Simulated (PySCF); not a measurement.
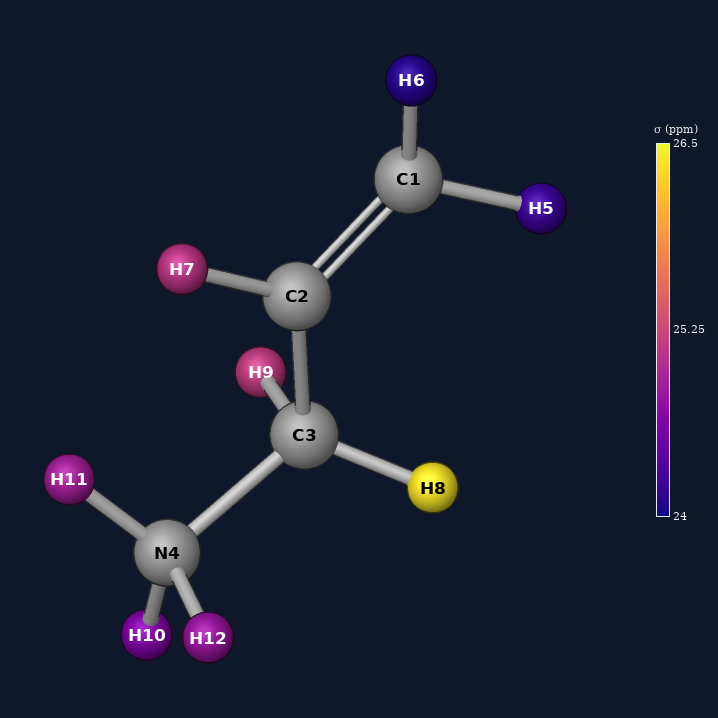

Atoms are coloured by their isotropic NMR shieldings (H only, the others grey). Charge +1, singlet. Geometry: a frame of a GFN2-xTB molecular-dynamics simulation, not a minimum. Method: GIAO PBE0/pcSseg-1 NMR shielding, non-relativistic, gas phase (PySCF 2.14.0).

List the isotropic NMR shieldings of the H atoms.

```tsv
atom	σ (ppm)
H5	24.23
H6	24.11
H7	25.10
H8	26.39
H9	25.15
H10	24.66
H11	24.91
H12	24.83
```

Time and hardware: the PBE0/pcSseg-1 NMR shielding run behind this (12 atoms in its input) took 4.9 s of wall time on one thread of Arm Neoverse V2, with a peak memory of 0.52 GiB. The host was shared with other jobs, which can slow a run.
